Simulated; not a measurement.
**C₂H₅F₂NS (SMILES NC(F)(F)CS): density, localisation and related maps**

Input

```
crystal:
  periodic: [false, false, false]
  atoms:
    - { symbol: "N", position_ang: [-1.5389, -0.6794, 0.067] }
    - { symbol: C, position_ang: [-0.1565, -0.4767, 0.0932] }
    - { symbol: F, position_ang: [0.2195, -0.7947, 1.3293] }
    - { symbol: F, position_ang: [0.4292, -1.3934, -0.7468] }
    - { symbol: C, position_ang: [0.322, 0.9237, -0.301] }
    - { symbol: S, position_ang: [2.1383, 1.1319, -0.2051] }
    - { symbol: H, position_ang: [-1.8047, -0.751, -0.9212] }
    - { symbol: H, position_ang: [-1.7179, -1.5268, 0.4736] }
    - { symbol: H, position_ang: [-0.1043, 1.686, 0.4446] }
    - { symbol: H, position_ang: [0.012, 1.1811, -1.2796] }
    - { symbol: H, position_ang: [2.2666, 0.6426, 1.0665] }
basis:
  gaussian: { orbitals: def2-SVP }
hamiltonian:
  xc: pbe
  dispersion: d4
relax:
  f_tol: 0.015
  max_steps: 40
output:
  orbitals: {}
```

Command:

```sh
dft run input.yaml --threads 2 --pin off --max-ram 3072MiB --backend cpu --events-out ev --progress --plain --runs-dir out
```

The fields are those of the relaxed geometry.

Level of theory: RKS PBE-D4/def2-SVP.

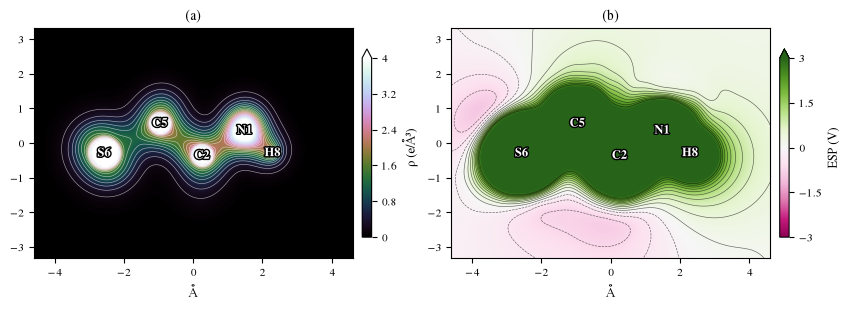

Figure 1. (a) electron density; (b) electrostatic potential on the plane of atoms C2, N1 and H8.

Describe what can be read from this map.

The section cuts through N, C, S and H sites. C–N (1.42 Å): ρ at the midpoint is about 2.1 e/Å³. C–C (1.53 Å): the density is about 1.7 e/Å³ at the midpoint. C–S (1.82 Å): ρ at the midpoint is about 1.2 e/Å³. N–H (1.03 Å): the density is about 2.7 e/Å³ at the midpoint. In this plane, outside the dense part of the molecule, the potential is most negative (−0.9 V) near S6.

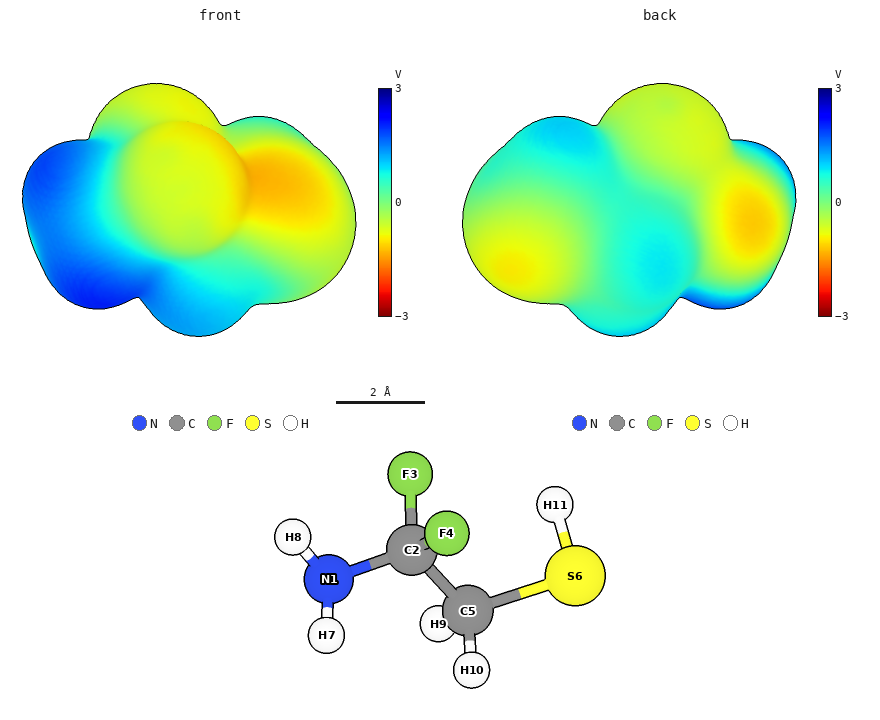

Figure 2. The molecular electrostatic potential painted on the density surface at 0.002 e/bohr³, seen from the front and from behind; the colour scale runs from red (negative) to blue (positive). The bare structure is drawn below in the same view.

Which sites attract a positive test charge, and which a negative one?

A positive charge is drawn to the negative regions and a negative charge to the positive ones. The most negative region (about −1.3 V) lies over F4 and S6, the most positive (about +2.0 V) over H7.

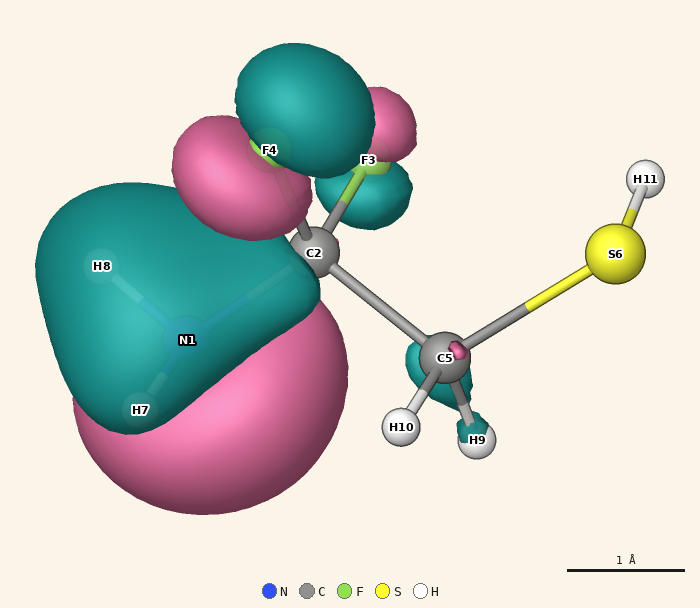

Figure 3. The HOMO−1 at ±0.1 Å⁻³ᐟ² (teal and pink are the two phases), seen at a tilt.

Where does this orbital lie, and at what energy?

Its weight (Hirshfeld) is mainly on N1 (about 70 %), F4 (about 10 %) and C2 (about 5 %); largely a lone pair of N1. Its energy is −6.54 eV.

Cost: the PBE-D4/def2-SVP relaxation behind this (11 atoms in its input) needed 24 s of wall time on 2 threads of Arm Neoverse V2, with a peak memory of 0.15 GiB. The host was shared with other jobs. The program was a development build.
